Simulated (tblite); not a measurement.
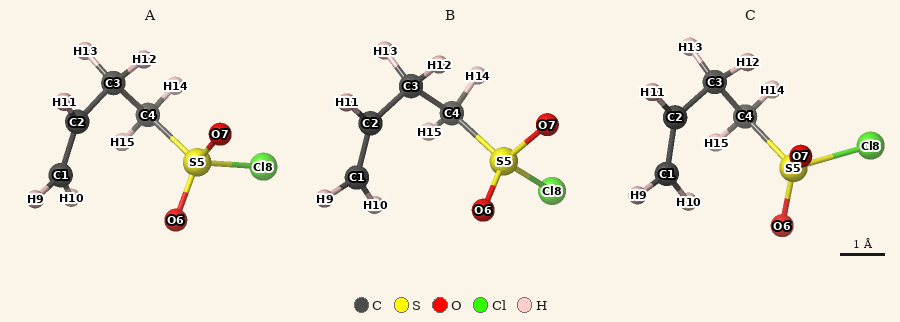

3 geometries from one relaxation of C₄H₇ClO₂S, in shuffled order. A ball-and-stick model, seen at a tilt.

The calculation used GFN2-xTB geometry optimisation, gas phase (tblite 0.8.0). 

Q: Put them in the order of the run, from the start to the converged end.

A: B, A, C. They are steps 0, 90, 138, at +20.3 kcal/mol, +0.84 kcal/mol relative to the last. After 138 geometry steps the energy has fallen by 20.3 kcal/mol. The atom that moves furthest after the best rigid fit is O7 (1.43 Å). By element the largest moves are O 1.43 Å, Cl 1.36 Å, H 0.51 Å, C 0.32 Å, S 0.28 Å. Some distances before and after: S5–O7 1.524 → 1.424 Å, C4–S5 1.750 → 1.818 Å, C2–C3 1.448 → 1.499 Å, C3–H12 1.139 → 1.094 Å. Among the angles between lasting bonds that change: C3–C4–S5 117.3° → 108.0°, O6–S5–O7 111.0° → 119.4°, C3–C4–H14 105.0° → 112.4°. Groups turn about C4–S5 by about 65°.
